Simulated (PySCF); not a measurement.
Run report: CH5ClGe, excited-state calculation

- system: CH5ClGe, SMILES Cl[CH2][GeH3]
- method: TDDFT PBE0/pcseg-1, vertical, gas phase, core orbitals frozen in the response (PySCF 2.14.0)

Some settings of this run were made unusual or wrong on purpose. The geometry comes from this level: GFN2-xTB.

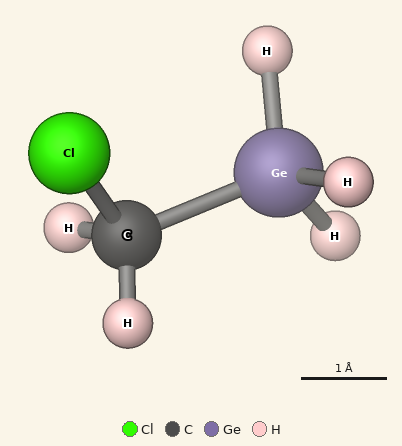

*The input geometry (ball-and-stick view, seen at a tilt). Sticks mark near contacts.*

Bond lengths as drawn: C–Cl 1.78 Å, C–Ge 1.97 Å, C–H 1.09 Å and Ge–H 1.49 to 1.50 Å.

## The input
```
{"job": {"kind": "uv", "xc": "PBE0", "basis": "pcseg-1", "nstates": 6, "ntriplets": 5, "tda": false, "grid": 0, "scf": {"max_cycle": 51}}, "charge": 0, "multiplicity": 1}
Cl    -1.651688     1.235683     0.749039
C     -0.985450    -0.181595    -0.098734
Ge     0.975501     0.005963    -0.012635
H     -1.360454    -1.068069     0.407840
H     -1.379178    -0.166043    -1.112464
H      1.646196    -1.141119    -0.700607
H      1.369245     1.281173    -0.672394
H      1.394885     0.043419     1.415390
```

The first line tells a small driver script what to run in PySCF; the rest is the geometry in Å.

Command:
```bash
OMP_NUM_THREADS=1 python <driver script> task.json out
```

## Log
```
final grid: 8264 points
cycle   1  E = -2577.5402022732  dE = -5.557e-01  |g| = 1.997e-01  |ddm| = 2.719e+00
cycle   2  E = -2577.5442274274  dE = -4.025e-03  |g| = 1.587e-01  |ddm| = 5.584e-01
cycle   3  E = -2577.5515818604  dE = -7.354e-03  |g| = 3.237e-02  |ddm| = 2.809e-01
cycle   4  E = -2577.5518261047  dE = -2.442e-04  |g| = 1.340e-02  |ddm| = 4.201e-02
cycle   5  E = -2577.5518723464  dE = -4.624e-05  |g| = 2.267e-03  |ddm| = 1.403e-02
cycle   6  E = -2577.5518738307  dE = -1.484e-06  |g| = 3.939e-04  |ddm| = 3.158e-03
cycle   7  E = -2577.5518738774  dE = -4.673e-08  |g| = 6.626e-05  |ddm| = 6.198e-04
cycle   8  E = -2577.5518738787  dE = -1.272e-09  |g| = 1.629e-05  |ddm| = 1.180e-04
cycle   9  E = -2577.5518738788  dE = -9.140e-11  |g| = 1.694e-06  |ddm| = 2.668e-05
converged SCF energy = -2577.5518738788

Static polarisability (au): isotropic 49.508, principal 41.309 45.820 61.395

Singlet excitations
state   eV       nm        f      main configurations
  1   6.8950    179.8   0.03591   H->L 0.93
  2   7.3495    168.7   0.00111   H-1->L 0.93
  3   7.8944    157.1   0.02285   H->L+1 0.93
  4   8.4168    147.3   0.00000   H-1->L+1 0.92
  5   8.6298    143.7   0.00001   H->L+3 0.91
  6   8.6799    142.8   0.01837   H->L+2 0.86, H->L+4 0.12

Triplet excitations (Tamm-Dancoff, eV): 6.1385 6.6161 7.3900 8.2126 8.3186
```

## Outcome

```csv
quantity,value
outcome,converged
total energy,−2577.551874 hartree
HOMO,−8.08 eV
LUMO,0.34 eV
dipole moment,1.83 D
mean polarisability,49.51 a.u.
lowest singlet excitation,6.89 eV
hardware,"1 CPU thread, shared host"
wall time,3.4 s
peak memory,0.5 GiB
```

## Diagnosis

Some settings of this run were drawn to be unusual or wrong; see grid = 0. It converged; results that depend on the unusual settings are not reference values. Spin–orbit coupling is left out, which matters for the heavy atoms.

Hardware: one thread of Arm Neoverse V2. The machine was shared with other jobs.
